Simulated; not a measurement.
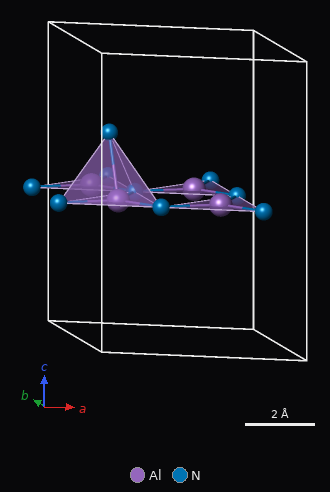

Fig. 1: The structure as given in the input (polyhedral view of the cell of the calculation, with the vacuum cut short, seen slightly off an axis; polyhedra are completed across the faces of the cell). An atom can appear more than once, as a periodic image.

Run report: Al₄N₅, geometry relaxation (part 1 of 3)

- system: Al₄N₅ (slab, 9 atoms in the cell)
- method: DFT PBE+D3(BJ), scalar-relativistic, plane waves, PAW, PAW set soft_1, spin-polarised

The input holds or restrains some coordinates. Forces given for the steps count only the free coordinates. Figures and captions count atoms from 1; the log counts them from 0 in places.

Input file
```yaml
crystal:
  lattice:
    - [6.2421699814, 1.0e-10, 0.0]
    - [-3.1210849907, 5.4058777786, 0.0]
    - [0.0, 0.0, 15.5]
  atoms:
    - { symbol: Al, position: [0.1666666667, 0.3333333333, 0.2580645161] }
    - { symbol: Al, position: [0.1666666667, 0.8333333333, 0.2580645161] }
    - { symbol: Al, position: [0.6666666667, 0.3333333333, 0.2580645161] }
    - { symbol: Al, position: [0.6666666667, 0.8333333333, 0.2580645161] }
    - { symbol: "N", position: [0.3333333333, 0.1666666667, 0.2580645161] }
    - { symbol: "N", position: [0.3333333333, 0.6666666667, 0.2580645161] }
    - { symbol: "N", position: [0.8333333333, 0.1666666667, 0.2580645161] }
    - { symbol: "N", position: [0.8333333333, 0.6666666667, 0.2580645161] }
    - { symbol: "N", position: [0.1666666667, 0.5, 0.3786689141], spin: 3.0 }
basis:
  ecutwfc: 420
kpoints:
  mp_grid: { grid: [6, 6, 1] }
hamiltonian:
  xc: pbe
  pseudopotentials: { kind: paw, paw: { folder: soft_1 } }
  dispersion: d3bj
scf:
  occupations: { method: gaussian, width: 0.05 }
output:
  forces: true
  eigenvalues: true
  populations: true
magnetization:
  spin_polarized: true
relax:
  adjacent_minimum: "off"
  f_tol: 0.025
  max_steps: 16
  constraints: [{ sites: [0, 1, 2, 3, 4, 5, 6, 7] }, { sites: [8], fix: xy }]
efield:
  axis: 3
  dipole_correction: true
  ramp_width: 0.04
```

Machine: 1 thread of Intel Xeon @ 2.50GHz (Skylake/Cascade Lake), 32 GiB of memory available, shared host.

Launched with:
```bash
dft run input.yaml --threads 1 --pin off --max-ram 3072MiB --backend cpu --events-out ev --progress --plain --runs-dir out
```

What the program printed
```
Engine: dft, x86_64-unknown-linux-gnu
Pseudopotentials: kind: paw
Pseudopotential: Al, paw, valence charge 3, recommended cutoff 420 eV (normal), [file]
Pseudopotential: N, paw, valence charge 5, recommended cutoff 420 eV (normal), [file]
Functional definition: PBE
  parameter kappa = 0.804
  parameter beta = 0.06672455060314922
  exchange = pbe_x(kappa = kappa, mu = beta*pi^2/3)
  correlation = pbe_c(beta = beta)
Crystal: 9 atoms, lattice volume = 523.038 Å³
Basis set: ecut = 420 eV, 10251 PW (Γ), exchange–correlation on 90×90×216 points (8 copies of the dense FFT grid, shifted against one another)
Bands: 29, of which v1, the nominal top of the filled ones, is band 19 counted from 1 (18 counted from 0)
Symmetry: 1 space group operations
k-points: 20 of 36 (time reversal used)
Non-local potential: Al, projectors of the file, l = 0: 2, l = 1: 2, l = 2: 1
Non-local potential: N, projectors of the file, l = 0: 2, l = 1: 2, l = 2: 1
PAW form: soft (Blöchl's): semilocal exchange-correlation on the pseudo side does not see the compensation charge
PAW one-centre angular grid: Al, 110 points (default); XC on 64 Gauss nodes
PAW one-centre angular grid: N, 110 points (default); XC on 64 Gauss nodes
Initial density: superposition of atomic densities (neutral atoms: chi_scale 0, normalization atom)
Starting moments: Σ|m| = 3 μB on 1 of 9 sites
Initial wavefunctions: pseudopotential atomic-orbital guess
Functional: x = pbe(κ = 0.804, μ = 0.2195149727645171), c = pbe(β = 0.06672455060314922)
SCF iter   1: F=—  HF=-4087.502493 eV  |F-HF|=—  |Δ(HF+E_count)|=         —  Δρ=4.34e-2 (↑4.34e-2 ↓4.14e-2)  dr2=5.21e1  dr2_m=5.27e-2  M=3.000 μB ∫|m|=3.004 μB  β_m=0.30  ethr=3.10e-3  p=-0.000 e·Å  D=-1.41e-6 V/Å  ΔV_dip=0.00 eV  dr2_dipole=6.05e-3  V_vac-E_F(+/−)=7.93/7.93 eV  ⟨swp⟩=9.8  Hψ=7097  notcnv=0  defer=23
efield: sawtooth ramp at fractional position 0.7984 (placed from the atoms, in the widest stretch of the axis that holds none; the zero of the levels goes with the place), width 0.0400; the density the first Hamiltonian is built on has a dipole p = -0.000 e·Å; the dipole correction subtracts the counter field D = -1.41e-6 V/Å, which shifts the + side's vacuum level by +0.00 eV against the − side's; the planar-averaged density in the ramp window peaks in size at 1.9e-6 e/Å³
preconditioner: auto → Resta (q_TF=auto, 1.755 Å⁻¹)  ε∞=1.7  [insulator: Δε(μ)=1.765 eV  Ē_g=10.829 eV  σ=0.050 eV  W_gap=1.00  n_scr=50 (ndim 8)  ℏωp=8.7 eV  f_vac=0.635  D(μ)=0.00/eV (n_scr^D=0)  ε∞_Penn≈1.7  vacuum switching on, ρ_ref=8.5e-3 e/Å³]
spin=Collinear: Resta preconditioning applied to the charge; magnetization (m = ρ↑ − ρ↓) channel mixes plain (no charge-response kernel on spin).
SCF iter   2: F=—  HF=-4073.612864 eV  |F-HF|=—  |Δ(HF+E_count)|=    1.39e1  Δρ=1.38e-2 (↑1.33e-2 ↓1.38e-2)  dr2=4.66e0  dr2_m=1.07e-1  M=3.000 μB ∫|m|=3.012 μB  β_m=0.30  ethr=3.10e-3  p=0.028 e·Å  D=9.73e-3 V/Å  ΔV_dip=-0.15 eV  dr2_dipole=2.43e-2  V_vac-E_F(+/−)=6.45/6.60 eV  ⟨swp⟩=3.7  Hψ=3250  notcnv=0  defer=182  κ⁻¹=1.0e0(r=1)
SCF iter   3: F=—  HF=-4072.557706 eV  |F-HF|=—  |Δ(HF+E_count)|=    1.06e0  Δρ=1.06e-2 (↑8.46e-3 ↓1.06e-2)  dr2=1.00e0  dr2_m=8.77e-2  M=3.000 μB ∫|m|=3.018 μB  β_m=0.30  ethr=3.10e-3  p=-0.074 e·Å  D=-2.54e-2 V/Å  ΔV_dip=0.39 eV  dr2_dipole=6.19e-3  V_vac-E_F(+/−)=5.66/5.27 eV  ⟨swp⟩=2.8  Hψ=2449  notcnv=0  defer=160  κ⁻¹=1.4e-2(r=2)
SCF iter   4: F=—  HF=-4072.378690 eV  |F-HF|=—  |Δ(HF+E_count)|=   1.79e-1  Δρ=4.83e-3 (↑4.83e-3 ↓3.85e-3)  dr2=1.84e-1  dr2_m=4.76e-2  M=3.000 μB ∫|m|=3.022 μB  β_m=0.30  ethr=2.70e-3  p=-0.166 e·Å  D=-5.73e-2 V/Å  ΔV_dip=0.89 eV  dr2_dipole=2.80e-3  V_vac-E_F(+/−)=5.19/4.30 eV  ⟨swp⟩=3.3  Hψ=2088  notcnv=0  defer=127  κ⁻¹=1.4e-3(r=3)
SCF iter   5: F=—  HF=-4072.381216 eV  |F-HF|=—  |Δ(HF+E_count)|=   2.53e-3  Δρ=3.85e-3 (↑2.62e-3 ↓3.85e-3)  dr2=3.70e-2  dr2_m=4.19e-2  M=2.992 μB ∫|m|=3.019 μB  β_m=0.30  ethr=4.98e-4  p=-0.146 e·Å  D=-5.06e-2 V/Å  ΔV_dip=0.78 eV  dr2_dipole=2.31e-3  V_vac-E_F(+/−)=5.06/4.28 eV  ⟨swp⟩=4.0  Hψ=2076  notcnv=0  defer=123  κ⁻¹=1.3e-3(r=4)
SCF iter   6: F=—  HF=-4072.396531 eV  |F-HF|=—  |Δ(HF+E_count)|=   1.53e-2  Δρ=2.30e-3 (↑2.30e-3 ↓2.00e-3)  dr2=3.40e-3  dr2_m=2.12e-2  M=2.996 μB ∫|m|=3.027 μB  β_m=0.30  ethr=1.00e-4  p=-0.173 e·Å  D=-6.00e-2 V/Å  ΔV_dip=0.93 eV  dr2_dipole=6.03e-5  V_vac-E_F(+/−)=5.06/4.13 eV  ⟨swp⟩=3.1  Hψ=2031  notcnv=0  defer=123  κ⁻¹=3.2e-5(r=5)
SCF iter   7: F=—  HF=-4072.407091 eV  |F-HF|=—  |Δ(HF+E_count)|=   1.06e-2  Δρ=1.77e-3 (↑1.51e-3 ↓1.77e-3)  dr2=2.19e-3  dr2_m=1.27e-2  M=2.992 μB ∫|m|=3.028 μB  β_m=1.20  ethr=9.20e-6  p=-0.185 e·Å  D=-6.41e-2 V/Å  ΔV_dip=0.99 eV  dr2_dipole=8.53e-5  V_vac-E_F(+/−)=5.10/4.11 eV  ⟨swp⟩=2.0  Hψ=2113  notcnv=0  defer=123
Mixer restart at iter 7: flushing history
spin-set hold released at iteration 7 (site moments contracting): the magnetisation degrees of freedom join the quasi-Newton model from the next iteration; the mixer history was flushed
SCF iter   8: F=—  HF=-4072.418477 eV  |F-HF|=—  |Δ(HF+E_count)|=   1.14e-2  Δρ=5.83e-4 (↑2.95e-4 ↓5.83e-4)  dr2=5.72e-3  dr2_m=4.00e-4  M=2.973 μB ∫|m|=3.024 μB  β_m=1.20  ethr=5.93e-6  p=-0.190 e·Å  D=-6.56e-2 V/Å  ΔV_dip=1.02 eV  dr2_dipole=5.18e-4  V_vac-E_F(+/−)=5.13/4.11 eV  ⟨swp⟩=2.0  Hψ=1907  notcnv=0  defer=123  κ⁻¹=1.0e0(r=1)
density mixer auto → broyden: gapped, with many states about μ (density of states about μ 0.45 of a free-electron gas's, 50 screened modes)
SCF iter   9: F=—  HF=-4072.417781 eV  |F-HF|=—  |Δ(HF+E_count)|=   6.96e-4  Δρ=2.46e-4 (↑2.46e-4 ↓1.99e-4)  dr2=6.65e-4  dr2_m=2.77e-5  M=2.979 μB ∫|m|=3.031 μB  β_m=1.20  ethr=5.93e-6  p=-0.199 e·Å  D=-6.90e-2 V/Å  ΔV_dip=1.07 eV  dr2_dipole=8.73e-6  V_vac-E_F(+/−)=5.15/4.08 eV  ⟨swp⟩=2.2  Hψ=1705  notcnv=0  defer=122  κ⁻¹=4.7e-1(r=2)
SCF iter  10: F=—  HF=-4072.418011 eV  |F-HF|=—  |Δ(HF+E_count)|=   2.30e-4  Δρ=1.42e-4 (↑1.28e-4 ↓1.42e-4)  dr2=2.47e-4  dr2_m=3.15e-6  M=2.983 μB ∫|m|=3.035 μB  β_m=1.20  ethr=1.80e-6  p=-0.200 e·Å  D=-6.93e-2 V/Å  ΔV_dip=1.07 eV  dr2_dipole=6.35e-7  V_vac-E_F(+/−)=5.16/4.08 eV  ⟨swp⟩=1.6  Hψ=1357  notcnv=0  defer=122  κ⁻¹=1.0e-2(r=3)
SCF iter  11: F=—  HF=-4072.418184 eV  |F-HF|=—  |Δ(HF+E_count)|=   1.72e-4  Δρ=6.80e-5 (↑4.39e-5 ↓6.80e-5)  dr2=8.03e-5  dr2_m=4.84e-6  M=2.983 μB ∫|m|=3.036 μB  β_m=1.20  ethr=6.67e-7  p=-0.201 e·Å  D=-6.96e-2 V/Å  ΔV_dip=1.08 eV  dr2_dipole=6.89e-6  V_vac-E_F(+/−)=5.17/4.09 eV  ⟨swp⟩=2.0  Hψ=1699  notcnv=0  defer=122  κ⁻¹=2.0e-3(r=4)
SCF iter  12: F=-4072.418232 eV  HF=-4072.418223 eV  |F-HF|=8.75e-6  |Δ(HF+E_count)|=   3.96e-5  Δρ=1.96e-5 (↑1.86e-5 ↓1.96e-5)  dr2=4.09e-6  dr2_m=6.10e-7  M=2.983 μB ∫|m|=3.036 μB  ethr=4.22e-8  p=-0.203 e·Å  D=-7.01e-2 V/Å  ΔV_dip=1.09 eV  dr2_dipole=1.08e-7  V_vac-E_F(+/−)=5.17/4.09 eV  ⟨swp⟩=17.6  Hψ=8788  notcnv=0
SCF 1 converged in 12 iterations: F = -4072.418232 eV  dr2 = 4.09e-6
  greatest PAW one-centre occupation: 0.861 electrons in one spin orbital (limit 2), on the N atom at site 8 (counted from 0), in its partial waves of l = 0
relax step   1: F+E_penalty+E_count = -4072.41823212 eV  Δ(F+E_penalty+E_count) = +0.000e0 eV  max|allowed force component| = 1.479e0 eV/Å  Δτ_max = 0.0000 Å  (12 SCF iters, dr2 threshold 1.56e-5 eV, accepted)
Initial density: handed on by an earlier stage of this run
Starting moments: Σ|m| = 3 μB on 1 of 9 sites; this step starts from the density that it was given
Initial wavefunctions: those handed on with the density
iter 1 solved again at ethr=1.30e-4 eV; its pass at ethr=3.10e-3 eV (dr2=4.80e-2 eV) is discarded
SCF iter   1: F=—  HF=-4072.548046 eV  |F-HF|=—  |Δ(HF+E_count)|=         —  Δρ=2.63e-3 (↑1.29e-3 ↓2.63e-3)  dr2=4.45e-2  dr2_m=1.03e-2  M=3.000 μB ∫|m|=3.062 μB  β_m=1.20  ethr=1.30e-4  p=-0.203 e·Å  D=-7.01e-2 V/Å  ΔV_dip=1.09 eV  dr2_dipole=1.42e-3  V_vac-E_F(+/−)=5.24/4.15 eV  ⟨swp⟩=1.0  Hψ=3829  notcnv=0  defer=128
efield: sawtooth ramp at fractional position 0.7984 (handed on by an earlier solve), width 0.0400; the density the first Hamiltonian is built on has a dipole p = -0.203 e·Å; the dipole correction subtracts the counter field D = -7.01e-2 V/Å, which shifts the + side's vacuum level by +1.09 eV against the − side's; the planar-averaged density in the ramp window peaks in size at 1.8e-6 e/Å³
preconditioner: auto → Resta (q_TF=auto, 1.755 Å⁻¹)  ε∞=1.9  [insulator: Δε(μ)=0.577 eV  Ē_g=10.405 eV  σ=0.050 eV  W_gap=1.00  n_scr=50 (ndim 8)  ℏωp=9.9 eV  f_vac=0.679  D(μ)=0.00/eV (n_scr^D=0)  ε∞_Penn≈1.9  vacuum switching on, ρ_ref=7.9e-3 e/Å³]
spin=Collinear: Resta preconditioning applied to the charge; magnetization (m = ρ↑ − ρ↓) channel mixes plain (no charge-response kernel on spin).
SCF iter   2: F=—  HF=-4072.552608 eV  |F-HF|=—  |Δ(HF+E_count)|=   4.56e-3  Δρ=8.70e-4 (↑8.51e-4 ↓8.70e-4)  dr2=5.68e-3  dr2_m=4.37e-4  M=3.000 μB ∫|m|=3.052 μB  β_m=1.20  ethr=1.20e-4  p=-0.187 e·Å  D=-6.46e-2 V/Å  ΔV_dip=1.00 eV  dr2_dipole=2.32e-5  V_vac-E_F(+/−)=5.24/4.24 eV  ⟨swp⟩=2.2  Hψ=1865  notcnv=0  defer=128  κ⁻¹=1.0e0(r=1)
density mixer auto → broyden: gapped, with many states about μ (density of states about μ 0.33 of a free-electron gas's, 50 screened modes)
SCF iter   3: F=—  HF=-4072.553453 eV  |F-HF|=—  |Δ(HF+E_count)|=   8.45e-4  Δρ=5.69e-4 (↑5.41e-4 ↓5.69e-4)  dr2=2.51e-3  dr2_m=2.35e-5  M=3.000 μB ∫|m|=3.052 μB  β_m=1.20  ethr=1.53e-5  p=-0.189 e·Å  D=-6.54e-2 V/Å  ΔV_dip=1.01 eV  dr2_dipole=1.36e-4  V_vac-E_F(+/−)=5.27/4.25 eV  ⟨swp⟩=2.5  Hψ=1448  notcnv=0  defer=128  κ⁻¹=3.7e-2(r=2)
SCF iter   4: F=—  HF=-4072.553662 eV  |F-HF|=—  |Δ(HF+E_count)|=   2.09e-4  Δρ=3.29e-4 (↑3.05e-4 ↓3.29e-4)  dr2=8.58e-4  dr2_m=2.31e-5  M=3.000 μB ∫|m|=3.053 μB  β_m=1.20  ethr=6.79e-6  p=-0.197 e·Å  D=-6.80e-2 V/Å  ΔV_dip=1.05 eV  dr2_dipole=7.97e-6  V_vac-E_F(+/−)=5.28/4.22 eV  ⟨swp⟩=2.3  Hψ=1530  notcnv=0  defer=128  κ⁻¹=2.1e-2(r=3)
SCF iter   5: F=—  HF=-4072.553819 eV  |F-HF|=—  |Δ(HF+E_count)|=   1.57e-4  Δρ=1.37e-4 (↑1.22e-4 ↓1.37e-4)  dr2=1.36e-4  dr2_m=3.64e-6  M=3.000 μB ∫|m|=3.053 μB  β_m=1.20  ethr=2.32e-6  p=-0.198 e·Å  D=-6.84e-2 V/Å  ΔV_dip=1.06 eV  dr2_dipole=4.51e-6  V_vac-E_F(+/−)=5.29/4.23 eV  ⟨swp⟩=2.0  Hψ=1217  notcnv=0  defer=129  κ⁻¹=2.4e-3(r=4)
SCF iter   6: F=-4072.553873 eV  HF=-4072.553866 eV  |F-HF|=6.87e-6  |Δ(HF+E_count)|=   4.71e-5  Δρ=5.97e-5 (↑5.67e-5 ↓5.97e-5)  dr2=2.70e-5  dr2_m=2.66e-7  M=3.000 μB ∫|m|=3.052 μB  ethr=2.70e-7  p=-0.197 e·Å  D=-6.81e-2 V/Å  ΔV_dip=1.06 eV  dr2_dipole=6.36e-9  V_vac-E_F(+/−)=5.28/4.23 eV  ⟨swp⟩=13.4  Hψ=6706  notcnv=0
SCF 2 converged in 6 iterations: F = -4072.553873 eV  dr2 = 2.70e-5
relax step   2: F+E_penalty+E_count = -4072.55387331 eV  Δ(F+E_penalty+E_count) = -1.356e-1 eV  max|allowed force component| = 9.132e-1 eV/Å  Δτ_max = 0.1135 Å  (6 SCF iters, dr2 threshold 1.00e-4 eV, accepted)
iter 1 solved again at ethr=2.31e-4 eV; its pass at ethr=3.10e-3 eV (dr2=8.56e-2 eV) is discarded
```
